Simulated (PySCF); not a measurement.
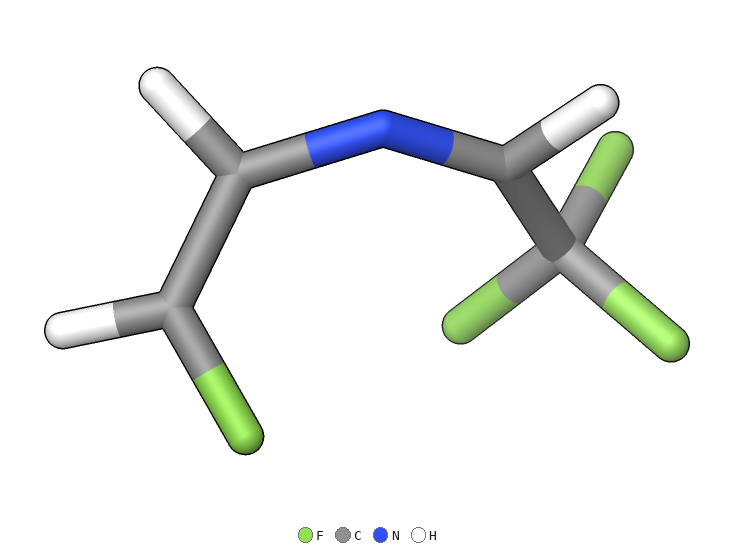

Geometry: a frame of a GFN2-xTB molecular-dynamics simulation, not a minimum. Properties computed with PBE0/pcSseg-1, gas phase (PySCF 2.14.0).

Predict the main results.

The species is C4H3F4N (`F/C=C\N=C/C(F)(F)F`).
- dipole moment: 1.93 D
- HOMO energy (Kohn–Sham orbital): −6.95 eV
- LUMO energy (Kohn–Sham orbital): −2.01 eV
- HOMO–LUMO gap: 4.94 eV

Timing: the PBE0/pcSseg-1 NMR shielding run behind this (12 atoms in its input) took 46 s (wall time) on one thread (processor not recorded).
